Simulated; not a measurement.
**GeBH$_{4}$F: single-point calculation**

GeBH$_{4}$F, computed with B3LYP/def2-TZVP, RKS, dispersion D4.

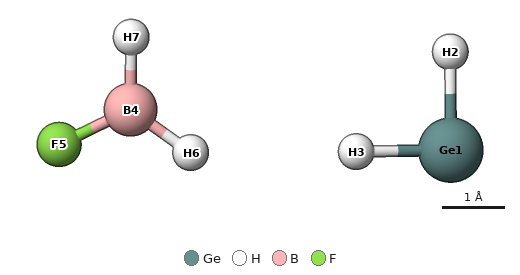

The structure as given in the input (ball-and-stick view, seen on its broad side; atoms are numbered from 1 in the order of the input). Sticks mark near contacts. Bond lengths as drawn: B–F 1.32 Å, B–H 1.20 Å and Ge–H 1.59 Å.

## Summary

- outcome: converged
- total energy: −2204.187762 hartree
- SCF energy: −2204.184544 hartree
- dispersion energy: −0.003218 hartree
- basis functions: 134
- SCF solution under orbital rotations: stable
- hardware: 1 thread of Intel Xeon @ 2.50GHz (Skylake/Cascade Lake), 189 GiB of memory available, shared host
- wall time: 6 s
- peak memory: 0.22 GiB

## Input file
```yaml
crystal:
  periodic: [false, false, false]
  atoms:
    - symbol: Ge
      position_ang: [-0.570100, 0.405100, -0.263700]
    - symbol: H
      position_ang: [0.783000, 0.743600, 0.509000]
    - symbol: H
      position_ang: [-0.212900, -1.148700, -0.245300]
    - symbol: B
      position_ang: [0.348830, -4.394120, 1.647940]
    - symbol: F
      position_ang: [-0.151720, -5.586210, 1.897360]
    - symbol: H
      position_ang: [-0.342230, -3.608510, 1.065590]
    - symbol: H
      position_ang: [1.464840, -4.168070, 2.018650]
basis:
  gaussian: {orbitals: def2-TZVP}
hamiltonian: {xc: {name: B3LYP}, dispersion: d4}
```

Launch command:
```bash
dft run run.yaml --threads 1 --pin off --max-ram 2610MiB --events-out events.jsonl --progress --plain --runs-dir runs
```

## Log
```
Functional definition: B3LYP
  name "B3LYP"
  parameter a0 = 0.2
  parameter ax = 0.72
  parameter ac = 0.81
  exchange = (1 - a0 - ax)*slater_x + ax*b88_x + a0*exact_x
  correlation = (1 - ac)*vwn_rpa_c + ac*lyp_c
890 factors; their error is unknown
mean field evaluation 1: about -59976.9157 eV, gradient 3.3e1 eV
mean field evaluation 2: about -59976.2429 eV, gradient 4.4e1 eV
mean field evaluation 4: about -59978.6898 eV, gradient 1.7e0 eV
mean field evaluation 8: about -59978.9167 eV, gradient 2.1e-2 eV
mean field -59978.91671958 eV, -2204.1845342747 hartree, gradient 4.1e-5 eV, S^2 0.000000; 0 other end points of the search recorded, 0 dependent functions left out
reference -59978.91699349 eV, -2204.1845443406 hartree; 25, 25 occupied and 109, 109 virtual orbitals, 890 factors
Total energy: -59979.00455952 eV, -2204.1877623328 hartree
```
